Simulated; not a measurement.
Run report: In, single-point calculation

The run: single-point calculation of In (Fd-3m, 2 atoms in the cell). Method and program: DFT, LDA, all-electron datasets made for the crystal.

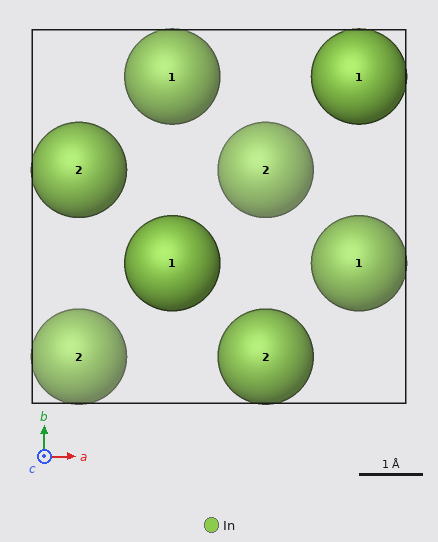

Fig. 1: The structure as given in the input (spheres-only view of the cell 4 times as large as that of the calculation, set on its symmetry axes, along the c axis; atoms are numbered from 1 in the order of the input). An atom can appear more than once, as a periodic image.

**Input**
```yaml
crystal:
  lattice:
    - [0.0, 2.9996910017, 2.9996910017]
    - [2.9996910017, 0.0, 2.9996910017]
    - [2.9996910017, 2.9996910017, 0.0]
  atoms:
    - { symbol: In, position: [-0.125, -0.125, -0.125] }
    - { symbol: In, position: [0.125, 0.125, 0.125] }
  symmetry: { detect: false }
kpoints:
  mp_grid: { grid: [12, 12, 12] }
scf:
  occupations: { method: fermi_dirac, width: 0.05 }
  n_extra_bands: 32
hamiltonian:
  xc: lda
  pseudopotentials: { kind: all_electron, datasets: crystal }
output:
  forces: true
  stress: true
  eigenvalues: true
```

Machine: 1 thread of Intel Xeon (Granite Rapids), 32 GiB of memory available, shared host.

Run as:
```bash
dft run input.yaml --threads 1 --pin off --max-ram 2048MiB --backend cpu --events-out ev --progress --plain --runs-dir out
```

**Output**
```
hamiltonian.pseudopotentials.datasets: crystal makes datasets for this crystal and solves the spheres of its atoms anew in each pass: cutoff 280.0 eV, the density's 1120.0 eV; recipe 6ca2638bc0f6.33, for an error of 0.50 meV an atom under PBE, 1.0 meV for the cell; an energy difference from a run of another recipe may be off by several times the error for the cell, under r2SCAN by more, where some 0.1 meV an atom stays at smaller errors; In in spheres of 1.296 Å, 13 of its electrons in bands, 8 on its site; only band paths and densities of states list, in semicore columns, the levels of the semicore shells that are solved separately: 4s of In, 4p of In
scf.n_extra_bands = 32 over 13 filled bands (N_el = 26.0): the run solves 45 bands
Engine: dft, x86_64-unknown-linux-gnu
Pseudopotentials: kind: all_electron
Pseudopotential: In, paw, valence charge 21, recommended cutoff 280 eV (normal), crystal/all_electron/lda/scalar/gaussian/In, Koelling and Harmon's equation, gaussian nucleus
Functional definition: SPW92
  exchange = slater_x
  correlation = pw_c
Error: memory limit exceeded: the `scf loop` phase needs 4.84 GiB against the run's memory maximum of 2.00 GiB; largest carriers: site augmentations 3.97 GiB, wavefunctions 0.33 GiB, unmodelled-tail allowance 0.28 GiB, ion tables 0.17 GiB, plane-wave basis 0.03 GiB; wavefunction blocks cannot be spilled: a run that solves its atoms' spheres anew in each pass reads every wavefunction block at once
with nothing else changed it takes a maximum of at least 4.84 GiB, with nothing to spare, and 5.32 GiB leaves up to a tenth: --max-ram 5.32GiB where that set the maximum, else more of the term that did, and with no share typed, where 5.32 GiB is over 0.88 of the host's memory or its container's limit, a share of 0.88 or more that holds the maximum too (--max-ram-frac F), where one does; The budget is ten elevenths of this run's memory maximum, which was set by `override`, `--max-ram`. Only more of that lifts it, as far as the next of its terms, where there is one: `probe`, the memory found free on the host or within its container's limit (plus what this process already holds); `hard-limit-fraction`, `--max-ram-frac`'s share of the host's memory or its container's limit, at most the whole. Or run on fewer --threads (every phase holds memory for each worker), or reduce the deck (k-points, bands, cutoff, basis.xc_grid; a resume cannot: its deck is fixed); --dry-run prints the memory plan (there is none under scf.eigensolver.kind: dense, nor of a phonons: deck that is refused for the q-mesh of its integrals; under relax.cell it leaves out what runs after the relaxation; the manual's page Python interface lists what else it leaves out, under The engine at run.memory_plan())
```

**Outcome**

| quantity | value |
| --- | --- |
| outcome | refused by the program |
| space group (tolerance 0.01 Å) | Fd-3m (227) |

**What went wrong**

Settings chosen away from the usual ones: crystal.symmetry = {"detect": false}, scf.n_extra_bands = 32. The program refused the input: “memory limit exceeded: the `scf loop` phase needs 4.84 GiB against the run's memory maximum of 2.00 GiB; largest carriers: site augmentations 3.97 GiB, wavefunctions 0.33 GiB, unmodelled-tail allowance 0.28 GiB, ion tables 0.17 GiB, plane-wave basis 0.03 GiB …”

The run behind this (2 atoms in its input) lasted 0.35 s of wall time on one thread of Intel Xeon 6975P-C (Granite Rapids). The machine was shared, and the program was a development build.
